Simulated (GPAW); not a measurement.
## Alpha-Al2Se3 ferroelectric layer monolayer: work function by functional and basis

How far do functional and basis move the work function of alpha-Al2Se3 ferroelectric layer monolayer? Where a layer proves gapped, the work function hangs on where the smearing puts the Fermi level, and the band edges take its place.

Calculated with GPAW 26.7.0; GPAW, PAW setups; layer in a repeated cell with vacuum, relaxation of atoms and in-plane cell, in the first sound run; inputs show where later runs differ.

## (1) Set-up

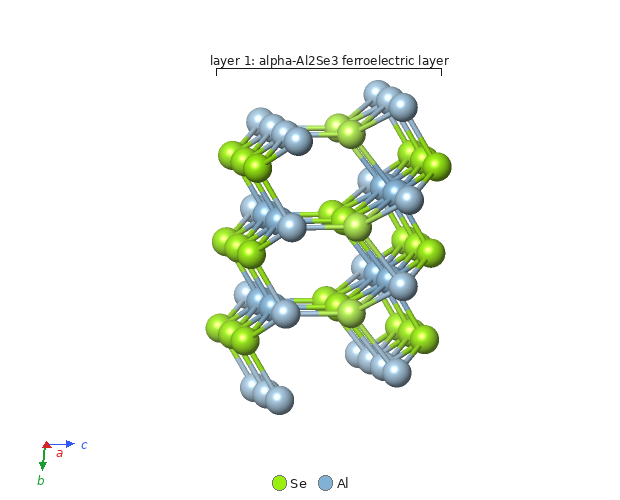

Start, viewed from the side, with the c axis across the page; selenium green, aluminium light blue. 2×2×1 cells are drawn. Some periodic images of atoms are drawn too.

The cell holds 5 atoms: 3 Se and 2 Al. Cell: a = 3.790 Å, b = 3.790 Å, c = 20.612 Å, α = 90.0°, β = 90.0°, γ = 120.0°. Vacuum lies along c.

Structure file:

```cif
data_structure
_symmetry_space_group_name_H-M 'P 1'
_symmetry_Int_Tables_number 1
_cell_length_a 3.7900
_cell_length_b 3.7900
_cell_length_c 20.6121
_cell_angle_alpha 90.000
_cell_angle_beta 90.000
_cell_angle_gamma 120.000
_cell_volume 256.41
loop_
_atom_site_label
_atom_site_type_symbol
_atom_site_fract_x
_atom_site_fract_y
_atom_site_fract_z
_atom_site_occupancy
Se1 Se 0.00000 0.00000 0.33961 1
Al2 Al 0.33333 0.66667 0.40122 1
Se3 Se 0.33333 0.66667 0.51814 1
Al4 Al 0.66667 0.33333 0.59975 1
Se5 Se 0.00000 0.00000 0.66039 1
```

## (2) Relaxation

The atoms are relaxed first, since the surface dipole, and with it the work function, follows the positions of the outer layers.

File run.py:

```python
import json
import numpy as np
from ase import Atoms
from ase.filters import FrechetCellFilter
from ase.optimize import BFGS
from gpaw import GPAW, PW

slab = Atoms(
    ['Se', 'Al', 'Se', 'Al', 'Se'],
    positions=[
        [0.00000, 0.00000, 7.00000],
        [-0.00000, 2.18816, 8.26999],
        [-0.00000, 2.18816, 10.67999],
        [1.89500, 1.09408, 12.36212],
        [0.00000, 0.00000, 13.61212]],
    cell=[[3.79, 0.0, 0.0], [-1.895, 3.28224, 0.0], [0.0, 0.0, 20.6121]],
    pbc=[True, True, True])

slab.calc = GPAW(mode=PW(600), xc='PBE', kpts={'size': (9, 9, 1), 'gamma': True},
                 occupations={'name': 'fermi-dirac', 'width': 0.05}, nbands='200%',
                 convergence={'density': 1e-05}, maxiter=200,
                 symmetry={'tolerance': 1e-3}, txt='slab.txt')
result = {}
# The in-plane cell is free; stress needs a cell that repeats along all three vectors
path = []
opt = BFGS(FrechetCellFilter(slab, mask=[1, 1, 0, 0, 0, 1]), maxstep=0.2)
opt.attach(lambda: path.append((slab.get_potential_energy(), slab.positions.tolist(), slab.get_forces().tolist())))
result['relaxed'] = bool(opt.run(fmax=0.02, steps=45))
result['path'] = path
result['cell'] = slab.cell.tolist()
print('in-plane lattice', slab.cell.cellpar().round(4)[[0, 1, 5]])
energy = slab.get_potential_energy()
fermi = slab.calc.get_fermi_level()
v = slab.calc.get_electrostatic_potential().mean((0, 1)) - fermi
n = slab.calc.get_pseudo_density().mean((0, 1))
L = slab.cell[2, 2]
z = np.arange(len(v)) * L / len(v)
low, high = slab.positions[:, 2].min(), slab.positions[:, 2].max()
below, above = np.interp([low - 4.8, high + 4.8], z, v)
slopes = [np.interp(x, z, np.gradient(v, z)) for x in (low - 4.8, high + 4.8)]
eps = np.array([[slab.calc.get_eigenvalues(k, s) for k in range(len(slab.calc.get_ibz_k_points()))]
                for s in range(slab.calc.get_number_of_spins())]) - fermi
top, bottom = eps[eps < 0].max(), eps[eps > 0].min()
dipole = slab.get_dipole_moment()[2]
print(f'energy {energy:.4f} eV, Fermi level {fermi:.4f} eV, dipole {dipole:.5f} e A')
print(f'potential 4.8 A off the faces, from the Fermi level: lower {below:.4f} eV, upper {above:.4f} eV')
print(f'slope of the potential there: lower {slopes[0]:.5f}, upper {slopes[1]:.5f} eV/A')
print(f'nearest levels on the mesh: {top:.4f} and {bottom:.4f} eV')
print('magnetic moment', round(slab.get_magnetic_moment(), 3))
result.update(energy=energy, fermi=fermi, dipole=dipole, below=below, above=above, slopes=slopes, edges=[top, bottom],
              z=z.tolist(), v=v.tolist(), n=n.tolist(), positions=slab.positions.tolist(),
              forces=slab.get_forces(apply_constraint=False).tolist(), moments=slab.get_magnetic_moments().tolist())
json.dump(result, open('result.json', 'w'))
```

The run is started by

```
OMP_NUM_THREADS=1 OPENBLAS_NUM_THREADS=1 python run.py
```

What it wrote:

```text
Step          Energy          fmax
BFGS:    0      -21.900015        1.041679
BFGS:    1      -21.919837        0.897295
BFGS:    2      -21.987248        0.774330
BFGS:    3      -21.998243        0.715584
BFGS:    4      -22.027297        0.442088
BFGS:    5      -22.030694        0.327389
BFGS:    6      -22.037982        0.109924
BFGS:    7      -22.040214        0.072424
BFGS:    8      -22.040862        0.073843
BFGS:    9      -22.041282        0.073535
BFGS:   10      -22.041893        0.061786
BFGS:   11      -22.042476        0.038664
BFGS:   12      -22.042753        0.033127
BFGS:   13      -22.042820        0.024447
BFGS:   14      -22.042840        0.015054
in-plane lattice [  3.7898   3.7898 120.    ]
energy -22.0428 eV, Fermi level -0.0985 eV, dipole -0.19683 e A
potential 4.8 A off the faces, from the Fermi level: lower 4.4263 eV, upper 5.0855 eV
slope of the potential there: lower -0.13917, upper -0.13896 eV/A
nearest levels on the mesh: -0.8732 and 0.8667 eV
magnetic moment 0.0
```

It took 8.9 min on 1 thread of AMD EPYC 7R13 (Zen 3), shared host; peak memory 0.46 GiB.

Numbers from this step:

| Item | Value |
| --- | --- |
| dipole along the normal | -0.1968 e·Å |
| levels nearest the Fermi level on the mesh | -0.8732, 0.8667 eV from the Fermi level |

The electrostatic potential energy of an electron (without an applied field's), less the Fermi level, planar mean oscillates, so the rows of the table below give means over windows of 2 Å about each position, cut where the curve ends. Its maxima inside the range that stand out by 2 % of the span (Å: eV): 7.9: -9.00, 9.6: 1.49, 11.5: -3.00, 12.8: -6.28, 15.8: 5.38. Its minima: 7.2: -17.1, 8.2: -9.89, 10.6: -14.5, 12.3: -8.34, 13.5: -15.0.

Electrostatic potential energy of an electron (without an applied field's), less the Fermi level, planar mean against z; means over each step:

```
z (Å)  electrostatic potential energy of an electron (without an applied field's), less the Fermi level, planar mean (eV)
    0                                                                                                                4.69
    2                                                                                                                4.48
    4                                                                                                                4.19
    6                                                                                                               0.381
    8                                                                                                               -10.2
   10                                                                                                               -4.55
   12                                                                                                               -6.03
   14                                                                                                               -4.00
   16                                                                                                                5.32
   18                                                                                                                5.12
   20                                                                                                                4.88
```

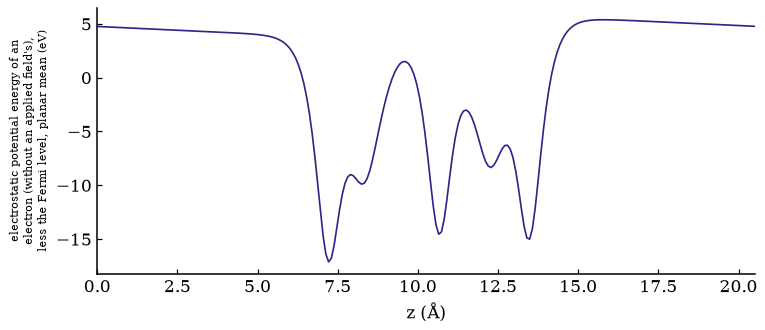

Electrostatic potential energy of an electron (without an applied field's), less the Fermi level, planar mean, plotted against z.

The pseudo valence density, planar mean oscillates, so the rows of the table below give means over windows of 1 Å about each position, cut where the curve ends. Its maxima inside the range that stand out by 2 % of the span (Å: e/Å³): 6.9: 0.305, 7.6: 0.377, 10.3: 0.302, 11.2: 0.340, 13.1: 0.378, 13.9: 0.300. Its minima: 7.2: 0.195, 9.1: 0.102, 10.6: 0.176, 12.2: 0.134, 13.6: 0.201.

Table of pseudo valence density, planar mean by z; means over each step:

```
z (Å)  pseudo valence density, planar mean (e/Å³)
    3                                      1.0e-5
    4                                      2.1e-4
    5                                     0.00429
    6                                      0.0786
    7                                       0.263
    8                                       0.259
    9                                       0.109
   10                                       0.222
   11                                       0.272
   12                                       0.169
   13                                       0.298
   14                                       0.221
   15                                      0.0332
   16                                     0.00174
   17                                      9.2e-5
   18                                      5.1e-6
```

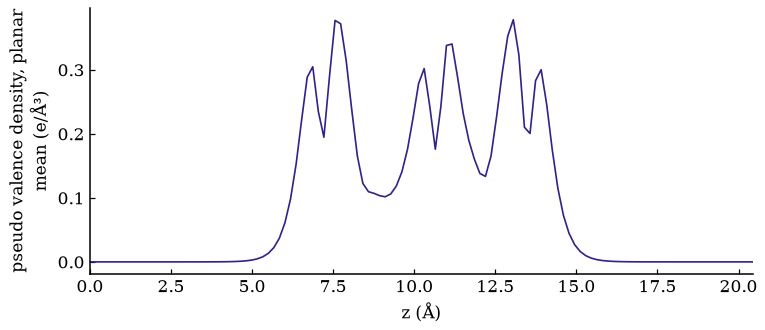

Pseudo valence density, planar mean against z.

The relaxation lowered the energy of the cell by 0.143 eV (energies extrapolated to zero smearing; the optimiser's log prints free energies). The largest force left on a free atom is 0.015 eV/Å.

## (3) The slab's potential

The work function is the vacuum plateau of the electrostatic potential less the Fermi level; a dipole layer lets the two faces have plateaus of their own.

This step: GPAW, PAW setups; slab in vacuum (GPAW 26.7.0).

The cell differs from the one that the last finished run ended in (c 20.612 → 20.272 Å).

run.py, as its differences from that of step 2:

```diff
@@ -3,4 +3,2 @@
 from ase import Atoms
-from ase.filters import FrechetCellFilter
-from ase.optimize import BFGS
 from gpaw import GPAW, PW
@@ -10,23 +8,16 @@
     positions=[
-        [0.00000, 0.00000, 7.00000],
-        [-0.00000, 2.18816, 8.26999],
-        [-0.00000, 2.18816, 10.67999],
-        [1.89500, 1.09408, 12.36212],
-        [0.00000, 0.00000, 13.61212]],
-    cell=[[3.79, 0.0, 0.0], [-1.895, 3.28224, 0.0], [0.0, 0.0, 20.6121]],
-    pbc=[True, True, True])
+        [-0.00000, -0.00000, 7.00000],
+        [-0.00000, 2.18803, 8.13295],
+        [-0.00000, 2.18803, 10.46756],
+        [1.89489, 1.09402, 12.04588],
+        [0.00000, 0.00000, 13.27187]],
+    cell=[[3.78978, -0.0, 0.0], [-1.89489, 3.28205, 0.0], [0.0, 0.0, 20.2719]],
+    pbc=[True, True, False])
 
-slab.calc = GPAW(mode=PW(600), xc='PBE', kpts={'size': (9, 9, 1), 'gamma': True},
+slab.calc = GPAW(mode=PW(400), xc='PBE', kpts={'size': (9, 9, 1), 'gamma': True},
                  occupations={'name': 'fermi-dirac', 'width': 0.05}, nbands='200%',
                  convergence={'density': 1e-05}, maxiter=200,
+                 poissonsolver={'dipolelayer': 'xy'},
                  symmetry={'tolerance': 1e-3}, txt='slab.txt')
 result = {}
-# The in-plane cell is free; stress needs a cell that repeats along all three vectors
-path = []
-opt = BFGS(FrechetCellFilter(slab, mask=[1, 1, 0, 0, 0, 1]), maxstep=0.2)
-opt.attach(lambda: path.append((slab.get_potential_energy(), slab.positions.tolist(), slab.get_forces().tolist())))
-result['relaxed'] = bool(opt.run(fmax=0.02, steps=45))
-result['path'] = path
-result['cell'] = slab.cell.tolist()
-print('in-plane lattice', slab.cell.cellpar().round(4)[[0, 1, 5]])
 energy = slab.get_potential_energy()
```

What it wrote:

```text
energy -22.0061 eV, Fermi level -0.0198 eV, dipole -0.12045 e A
potential 4.8 A off the faces, from the Fermi level: lower 3.8766 eV, upper 5.6323 eV
slope of the potential there: lower -0.00009, upper 0.00013 eV/A
nearest levels on the mesh: -0.8488 and 0.8446 eV
magnetic moment 0.0
```

Wall time 30 s (1 thread); peak memory 0.2 GiB.

Numbers from this step:

```yaml
dipole_along_the_normal: -0.1205 e·Å
levels_nearest_the_fermi_level_on_the_mesh: -0.8488, 0.8446 eV from the Fermi level
upper_work_function: 5.632 eV
lower_work_function: 3.877 eV
upper_ionisation_energy: 6.481 eV
```

The electrostatic potential energy of an electron (without an applied field's), less the Fermi level, planar mean oscillates, so the rows of the table below give means over windows of 2 Å about each position, cut where the curve ends. Its maxima inside the range that stand out by 2 % of the span (Å: eV): 7.7: -9.04, 9.4: 1.51, 11.3: -2.99, 12.6: -6.22, 18.5: 5.63. Its minima: 7.1: -17.0, 8.0: -9.91, 10.5: -14.6, 12.0: -8.30, 13.2: -14.9.

Table of electrostatic potential energy of an electron (without an applied field's), less the Fermi level, planar mean by z; means over each step:

```
z (Å)  electrostatic potential energy of an electron (without an applied field's), less the Fermi level, planar mean (eV)
    0                                                                                                                4.04
    2                                                                                                                3.88
    4                                                                                                                3.86
    6                                                                                                               -1.66
    8                                                                                                               -8.74
   10                                                                                                               -5.14
   12                                                                                                               -6.29
   14                                                                                                               -2.44
   16                                                                                                                5.59
   18                                                                                                                5.63
   20                                                                                                                5.56
```

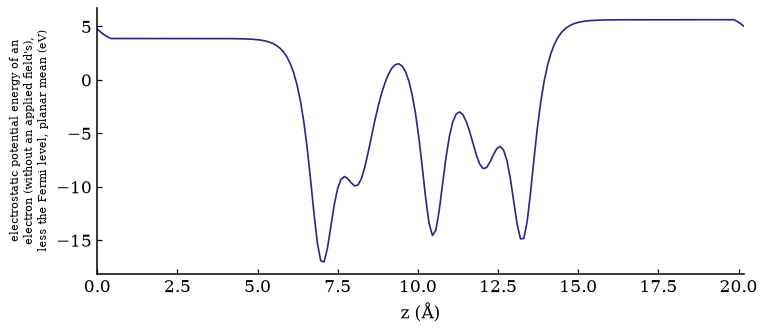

Electrostatic potential energy of an electron (without an applied field's), less the Fermi level, planar mean against z.

The pseudo valence density, planar mean oscillates, so the rows of the table below give means over windows of 2 Å about each position, cut where the curve ends. Its maxima inside the range that stand out by 2 % of the span (Å: e/Å³): 6.5: 0.301, 7.4: 0.383, 10.1: 0.298, 11.0: 0.336, 12.9: 0.376, 13.7: 0.297. Its minima: 7.0: 0.192, 8.9: 0.102, 10.6: 0.205, 12.0: 0.138, 13.3: 0.185.

The pseudo valence density, planar mean by z; means over each step:

```
z (Å)  pseudo valence density, planar mean (e/Å³)
    2                                      2.7e-6
    4                                      1.0e-3
    6                                       0.132
    8                                       0.208
   10                                       0.221
   12                                       0.237
   14                                       0.164
   16                                     0.00214
   18                                      5.7e-6
```

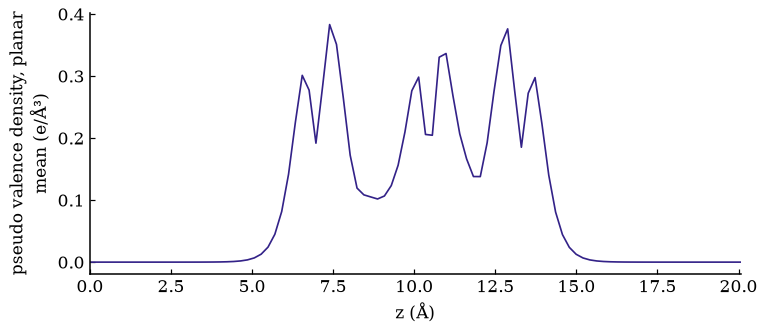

Pseudo valence density, planar mean, plotted against z.

The layer is gapped, so the Fermi level lies somewhere inside the gap, set by smearing and numerics, and these work functions are no property of the material; the band edges below the vacuum level are. The potential is flat to 1.3e-4 eV/Å where it is read, so the vacuum is wide enough.

## (4) OptPBE vdW: xc = "optPBE-vdW"

The same geometry under optPBE-vdW, to see how far the functional moves the levels against the vacuum (the van der Waals functionals take revPBE setups).

run.py, as its differences from that of step 3:

```diff
@@ -16,3 +16,3 @@
 
-slab.calc = GPAW(mode=PW(400), xc='PBE', kpts={'size': (9, 9, 1), 'gamma': True},
+slab.calc = GPAW(mode=PW(400), xc='optPBE-vdW', kpts={'size': (9, 9, 1), 'gamma': True},
                  occupations={'name': 'fermi-dirac', 'width': 0.05}, nbands='200%',
```

What it wrote:

```text
energy -67.6849 eV, Fermi level -0.1105 eV, dipole -0.12286 e A
potential 4.8 A off the faces, from the Fermi level: lower 4.0405 eV, upper 5.8314 eV
slope of the potential there: lower -0.00013, upper 0.00016 eV/A
nearest levels on the mesh: -0.8904 and 0.8589 eV
magnetic moment 0.0
```

Run time: 45 s. Hardware: 1 thread; peak memory 0.36 GiB.

This step gave:

- dipole along the normal: -0.1229 e·Å
- levels nearest the Fermi level on the mesh: -0.8904, 0.8589 eV from the Fermi level
- upper work function: 5.831 eV
- lower work function: 4.041 eV
- upper ionisation energy: 6.722 eV

The electrostatic potential energy of an electron (without an applied field's), less the Fermi level, planar mean oscillates, so the rows of the table below give means over windows of 2 Å about each position, cut where the curve ends. Its maxima inside the range that stand out by 2 % of the span (Å: eV): 7.7: -9.07, 9.4: 1.45, 11.3: -3.05, 12.6: -6.24, 18.5: 5.83. Its minima: 7.1: -17.0, 8.0: -9.97, 10.5: -14.6, 12.0: -8.38, 13.2: -14.8.

Electrostatic potential energy of an electron (without an applied field's), less the Fermi level, planar mean against z; means over each step:

```
z (Å)  electrostatic potential energy of an electron (without an applied field's), less the Fermi level, planar mean (eV)
    0                                                                                                                4.21
    2                                                                                                                4.04
    4                                                                                                                4.02
    6                                                                                                               -1.60
    8                                                                                                               -8.80
   10                                                                                                               -5.17
   12                                                                                                               -6.34
   14                                                                                                               -2.37
   16                                                                                                                5.78
   18                                                                                                                5.83
   20                                                                                                                5.76
```

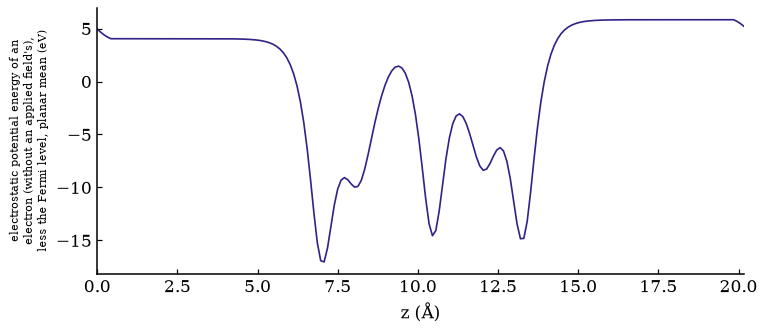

Electrostatic potential energy of an electron (without an applied field's), less the Fermi level, planar mean against z.

The pseudo valence density, planar mean oscillates, so the rows of the table below give means over windows of 2 Å about each position, cut where the curve ends. Its maxima inside the range that stand out by 2 % of the span (Å: e/Å³): 6.5: 0.300, 7.4: 0.384, 10.1: 0.299, 11.0: 0.337, 12.9: 0.377, 13.7: 0.297. Its minima: 7.0: 0.192, 8.9: 0.101, 10.6: 0.206, 11.8: 0.136, 13.3: 0.185.

The pseudo valence density, planar mean by z; means over each step:

```
z (Å)  pseudo valence density, planar mean (e/Å³)
    2                                      3.9e-6
    4                                     0.00112
    6                                       0.131
    8                                       0.207
   10                                       0.221
   12                                       0.237
   14                                       0.164
   16                                     0.00231
   18                                      7.8e-6
```

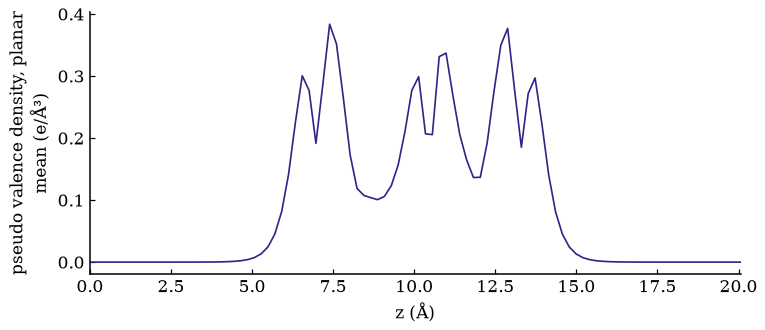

Pseudo valence density, planar mean against z.

Force by atom:

```
atom  x (eV/Å)  y (eV/Å)  z (eV/Å)   size
 Se1     0.000     0.000    -0.086  0.086
 Al2     0.000     0.000     0.025  0.025
 Se3     0.000     0.000    -0.125  0.125
 Al4     0.000     0.000     0.073  0.073
 Se5     0.000     0.000     0.112  0.112
```

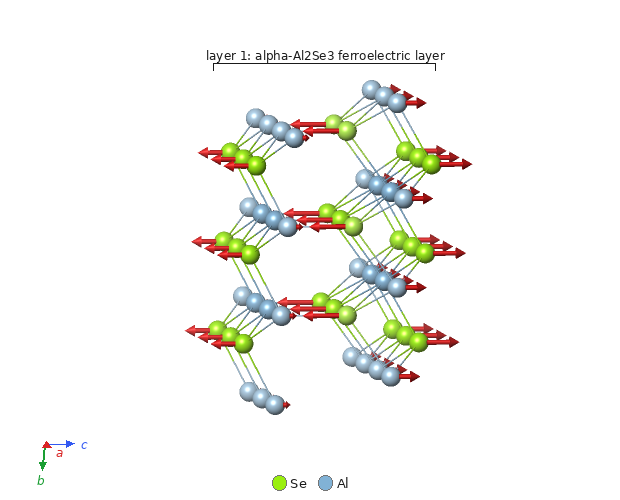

Force as arrows, the longest 0.125 eV/Å. 2×2×1 cells are drawn. Some periodic images of atoms are drawn too.

The highest filled level lies 0.890 eV under the Fermi level, so the ionisation energy from the upper face is 5.831 + 0.890 = 6.722 eV, against 6.481 eV in the base run.

[end of part 1 of 3]

[Logs are printed without paths, hosts, clocks, repeated set-up lines and the standing remarks that a program may print on its own settings, such as how far it seeks lower states.]

[Hosts, paths, dates, database ids (printed as entryN), source tags and the programs' standing remarks are cut or masked in the printed files.]
